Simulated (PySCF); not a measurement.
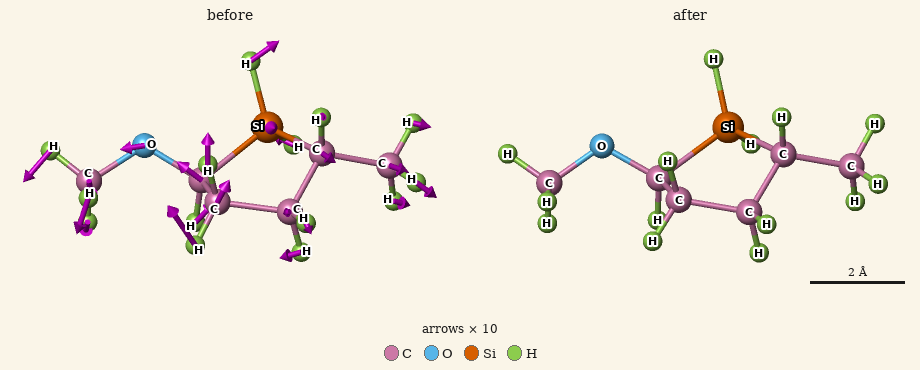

The structure of C$_{6}$H$_{14}$OSi before (left) and after (right) a relaxation, at one scale. The purple arrows give the displacements, magnified 10 times.

The picture is a ball-and-stick view, seen from a free direction.

The start comes from GFN2-xTB. Its atoms were then displaced at random by about 0.01 Å.

Method: PBE0-D3(BJ)/def2-SVP geometry optimisation, gas phase (PySCF). 

Q: Summarise the run.

A: An H atom moves most after the best rigid fit: 0.13 Å. By element the largest moves are H 0.13 Å, C 0.07 Å, O 0.05 Å, Si 0.05 Å. Among the contacts that change: C–O 1.435 → 1.395 Å, C–H 1.071 → 1.107 Å, H–Si 1.460 → 1.494 Å, C–C 1.560 → 1.528 Å. Bond angles that change, for instance: Si–C–H 112.9° → 108.0°, H–C–H 111.7° → 106.9°, C–C–Si 107.1° → 102.8°. After 5 geometry steps the energy has fallen by 5.71 kcal/mol.

The PBE0-D3(BJ)/def2-SVP geometry optimisation behind this (22 atoms in its input) took 1.9 min on one thread of Arm Neoverse V1, with a peak memory of 0.87 GiB. The host was shared, so the time is rough.
